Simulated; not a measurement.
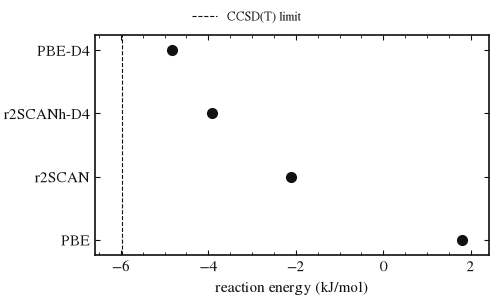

Electronic reaction energy of HfHSeCl₃ ([Cl][Hf]([Cl])([Cl])[SeH]) + C₂H₆Se (CC[SeH]) → C₂H₅Cl₃HfSe (CC[Se][Hf]([Cl])([Cl])[Cl]) + H₂Se ([SeH2]) (SMILES in brackets) at several levels (functionals in def2-TZVPP unless a basis is named), isolated molecules at PBE0-D4 triple-zeta geometries, minima by their frequencies, no zero-point or thermal terms. The line is frozen-core CCSD(T) at the basis limit (MP2 extrapolated from triple and quadruple zeta, plus CCSD(T) less MP2 in a smaller set). No dispersion term is added to r2SCAN and PBE. Core potentials past Kr.

Which level comes closest to the line (CCSD(T) limit), and which misses most?

Answer. Closest PBE-D4 (−4.8 kJ/mol), against −6.0 kJ/mol; farthest PBE (1.8 kJ/mol).

What do zero-point energy and temperature add?

Answer. Zero-point change −1.5 kJ/mol; at 298.15 K and 1 bar the CCSD(T) limit plus thermal terms gives an enthalpy of reaction of −5.6 and a free energy of 0.9 kJ/mol (harmonic PBE0-D4 modes, ideal gas).

Known limits of this run: no scalar relativity up to krypton; outer-core shells are correlated without core-valence functions, which makes the correlated values less sure; spin-orbit coupling is left out, and with Hf it can shift these values; one conformer of each flexible molecule.
